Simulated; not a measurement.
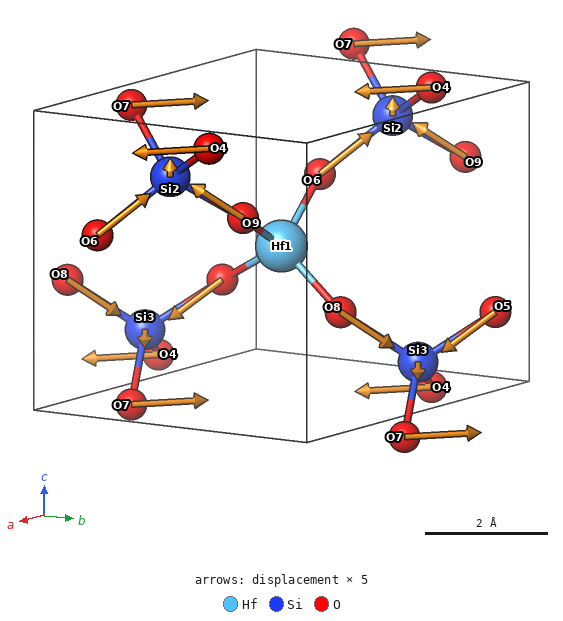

A relaxation of a crystal of HfSi₂O₆ (a generated structure, set up in C222) (coarse preliminary run). The starting structure is drawn; orange arrows show the displacements (the part carried along by the change of the cell is left out), magnified 5 times.

A ball-and-stick model of the cell of the calculation, seen from a free direction.

These are results of an electronic-structure code, DFT PBE, scalar-relativistic, plane waves, PAW, not measurements.

Input file:
```yaml
crystal:
  lattice:
    - [2.39925272, -4.15562762, 0.0]
    - [2.39925272, 4.15562762, 0.0]
    - [0.0, 0.0, 5.23595127]
  atoms:
    - { symbol: Hf, position: [0.5, 0.5, 0.5] }
    - { symbol: Si, position: [0.0, 0.5, 0.83333333] }
    - { symbol: Si, position: [0.5, 0.0, 0.16666667] }
    - { symbol: O, position: [0.19700001, 0.80299999, 0.0] }
    - { symbol: O, position: [0.39400002, 0.19700001, 0.33333333] }
    - { symbol: O, position: [0.19700001, 0.39400002, 0.66666667] }
    - { symbol: O, position: [0.80299999, 0.19700001, 0.0] }
    - { symbol: O, position: [0.60599998, 0.80299999, 0.33333333] }
    - { symbol: O, position: [0.80299999, 0.60599998, 0.66666667] }
basis:
  ecutwfc: 420
kpoints:
  mp_grid: { grid: [6, 6, 4] }
hamiltonian:
  xc: pbe
scf:
  occupations: { method: gaussian, width: 0.1 }
  lower_state_search: "off"
output:
  forces: true
  stress: true
  eigenvalues: true
relax:
  adjacent_minimum: "off"
  f_tol: 0.04
  max_steps: 70
  cell: { stress_tol: 0.4 }
```

Command:
```bash
dft run input.yaml --threads 1 --pin off --max-ram 2560MiB --backend cpu --events-out ev --progress --plain --runs-dir out
```

Q: Atoms of which element are displaced furthest, and by how much?

A: Oxygen: up to 0.26 Å, against 0.07 Å for silicon.

Q: What happened in the run?

A: After 10 accepted moves (12 points after the start) the energy has fallen by 2184 meV per atom. Largest force component: 16 eV/Å at the start, 0.025 eV/Å at the end. The pressure goes from 122.38 to 0.11 GPa. At 2 points the geometry stayed and the basis and grid were re-selected for the new cell (energy shift of 98.0 meV per atom at most each time). The largest moves relative to the cell, 0.26 Å, are those of O4 and O7. O4 goes along [1 −1 0]. By element the largest moves are O 0.26 Å, Si 0.07 Å. Hf stays in place. The volume changes by +48.7 %, with a = b 4.799 → 5.586 Å (+16.4 %), c 5.236 → 6.020 Å (+15.0 %), γ 120.0° → 124.3°. Some distances before and after: Hf1–O5 1.547 → 1.947 Å, Si2–O4 1.547 → 1.627 Å. Bond angles that change, for instance: Si2–O4–Si3 146.9° → 161.4°, O5–Hf1–O6 101.3° → 112.9°, O5–Hf1–O9 116.1° → 107.2°. The space group stays C222 (No. 21).

The PBE cell relaxation behind this (9 atoms in its input) needed 8.9 min of wall time on one thread of Intel Xeon at 2.5 GHz (Skylake/Cascade Lake), with a peak memory of 0.53 GiB. The host was shared, so the time is rough. The program was a development build.
